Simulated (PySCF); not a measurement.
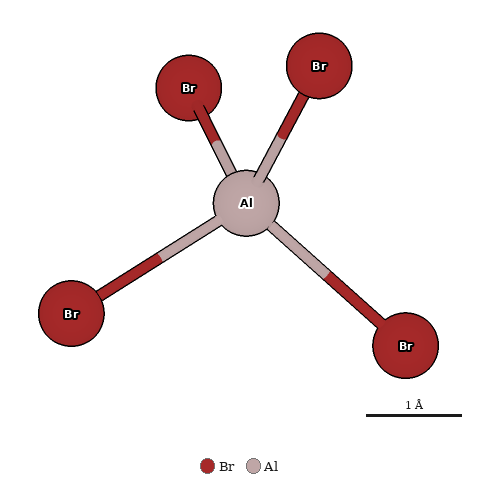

*The structure as given in the input (ball-and-stick view, seen at a tilt). Sticks mark near contacts.*

Bond lengths as drawn: Al–Br 2.32 Å.

**Excited-state calculation, with input and output: AlBr₄ (charge −1)**

System: AlBr₄, charge −1.
Method: TDDFT LC-wPBE/6-311G**, vertical, gas phase, core orbitals frozen in the response (PySCF 2.14.0).

The run did not end well. The geometry comes from this level: GFN2-xTB.

### Input file
```
{"job": {"kind": "uv", "xc": "LC-wPBE", "basis": "6-311G**", "nstates": 25, "ntriplets": 0, "tda": false, "scf": {"aux": "def2-universal-jfit", "max_cycle": 72}, "max_iter": 2}, "charge": -1, "multiplicity": 1}
Br     0.359630    -1.741970    -1.487457
Al     0.001680     0.000811    -0.003302
Br    -0.694453     1.877388    -1.169525
Br     1.971465     0.476608     1.119365
Br    -1.629700    -0.609984     1.523734
```

The first line tells a small driver script what to run in PySCF; the rest is the geometry in Å.

Launched with:
```bash
OMP_NUM_THREADS=1 python <driver script> task.json out
```

### The program's output
```
final grid: 64192 points
cycle   1  E = -10537.6660234421  dE = -1.392e+01  |g| = 3.724e+00  |ddm| = 2.435e+00
cycle   2  E = -10537.7434056809  dE = -7.738e-02  |g| = 1.281e+00  |ddm| = 8.569e-01
cycle   3  E = -10537.7924965197  dE = -4.909e-02  |g| = 4.986e-01  |ddm| = 4.524e-01
cycle   4  E = -10537.8028867143  dE = -1.039e-02  |g| = 2.315e-02  |ddm| = 1.439e-01
cycle   5  E = -10537.8029749511  dE = -8.824e-05  |g| = 6.628e-03  |ddm| = 2.537e-02
cycle   6  E = -10537.8029890116  dE = -1.406e-05  |g| = 1.457e-03  |ddm| = 1.085e-02
cycle   7  E = -10537.8029899074  dE = -8.958e-07  |g| = 2.281e-04  |ddm| = 3.705e-03
cycle   8  E = -10537.8029899422  dE = -3.481e-08  |g| = 4.870e-05  |ddm| = 5.315e-04
cycle   9  E = -10537.8029899430  dE = -7.240e-10  |g| = 1.011e-05  |ddm| = 8.897e-05
converged SCF energy = -10537.8029899430

Static polarisability (au): isotropic 84.570, principal 84.558 84.566 84.587

Singlet excitations
state   eV       nm        f      main configurations
  1   7.5166    164.9   0.00001   H-1->L 0.48, H->L 0.35
  2   7.5182    164.9   0.00000   H->L 0.48, H-1->L 0.35
  3   7.5192    164.9   0.00000   H-2->L 0.82
  4   8.0947    153.2   0.00008   H-6->L 0.65, H-2->L+3 0.10
  5   8.0951    153.2   0.00005   H-7->L 0.65, H->L+1 0.10
  6   8.1166    152.8   0.29352   H-3->L 0.31, H-4->L 0.30, H-5->L 0.13
  7   8.1167    152.8   0.29427   H-3->L 0.38, H-4->L 0.36
  8   8.1183    152.7   0.30037   H-5->L 0.61
  9   9.0115    137.6   0.00000   H->L+2 0.19, H-1->L+1 0.14, H-1->L+3 0.12
 10   9.0634    136.8   0.01852   H-1->L+2 0.15, H->L+3 0.13, H-9->L 0.09
 11   9.0636    136.8   0.02008   H-10->L 0.17, H-2->L+2 0.11, H-2->L+1 0.10
 12   9.0641    136.8   0.01861   H-9->L 0.13, H-2->L+3 0.12, H-8->L 0.11
 13   9.0942    136.3   0.00001   H->L+2 0.31, H-1->L+1 0.30
 14   9.0956    136.3   0.00001   H-2->L+1 0.36, H-1->L+3 0.16, H->L+3 0.11
 15   9.0961    136.3   0.00001   H-2->L+2 0.30, H->L+3 0.23, H-1->L+3 0.13
 16   9.2605    133.9   0.00000   H-2->L+3 0.25, H-4->L+1 0.11, H-3->L+2 0.10
 17   9.2609    133.9   0.00000   H->L+1 0.22, H-1->L+2 0.17, H-5->L+3 0.12
 18   9.6025    129.1   0.00015   H-4->L+1 0.21, H-3->L+2 0.20
 19   9.6068    129.1   0.00004   H-3->L+3 0.20, H-5->L+2 0.19, H-5->L+1 0.12
 20   9.6078    129.0   0.00001   H-4->L+3 0.17, H-5->L+1 0.15, H-5->L+2 0.13
 21   9.6422    128.6   0.00001   H-5->L+3 0.24, H-3->L+1 0.23, H-4->L+2 0.23
 22   9.7148    127.6   0.13026   H-4->L+2 0.26, H-3->L+1 0.23, H-7->L+3 0.12
 23   9.7155    127.6   0.13109   H-5->L+3 0.12, H-5->L+2 0.12, H-6->L+1 0.11
 24   9.7187    127.6   0.13386   H-5->L+1 0.22, H-4->L+3 0.13, H-3->L+3 0.11
 25   9.8014    126.5   0.00000   H-4->L+1 0.21, H-3->L+2 0.17, H-6->L 0.14
```

### What the run reported

```tsv
quantity	value
outcome	not converged
total energy	−10537.802990 hartree
HOMO	−6.72 eV
LUMO	6.06 eV
mean polarisability	84.57 a.u.
lowest excitation	7.52 eV
hardware	1 CPU thread, shared host
wall time	19 s
peak memory	0.61 GiB
```

Some settings of this run were drawn to be unusual or wrong. The run did not converge. At least one of its steps failed, so the values that rest on that step are not results. Spin–orbit coupling is left out, which matters for the heavy atoms. Checks after the run noted: response equations did not converge.

Hardware: one thread of Arm Neoverse V1. The machine was shared with other jobs.
